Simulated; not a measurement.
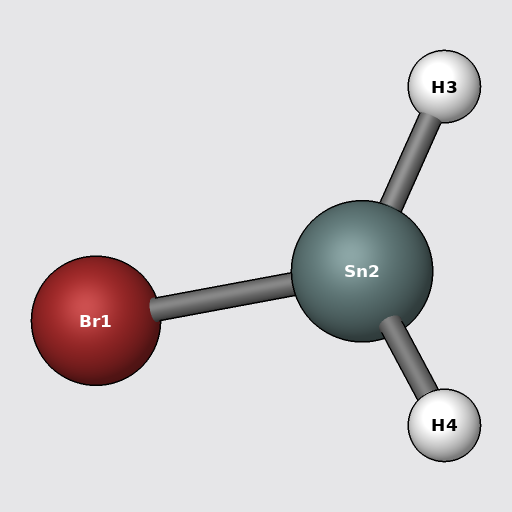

The questions are on Mulliken charges. State: charge +1, singlet. Computed geometry: PBE0-D4/def2-TZVP optimisation. No frequency run is at hand to confirm it as a minimum. Properties computed with RKS PBE0-D4/def2-TZVP, core potentials on Sn.

List the Mulliken charges.

```tsv
atom	value (e)
Br1	−0.06
Sn2	0.80
H3	0.13
H4	0.13
```

Mulliken values depend strongly on the basis set and can even reverse the polarity of a bond.

Timing: the PBE0-D4/def2-TZVP relaxation behind this (4 atoms in its input) took 14 s (wall time) on 2 threads of Arm Neoverse V1. The host was shared, so the time is rough. The program was a development build.
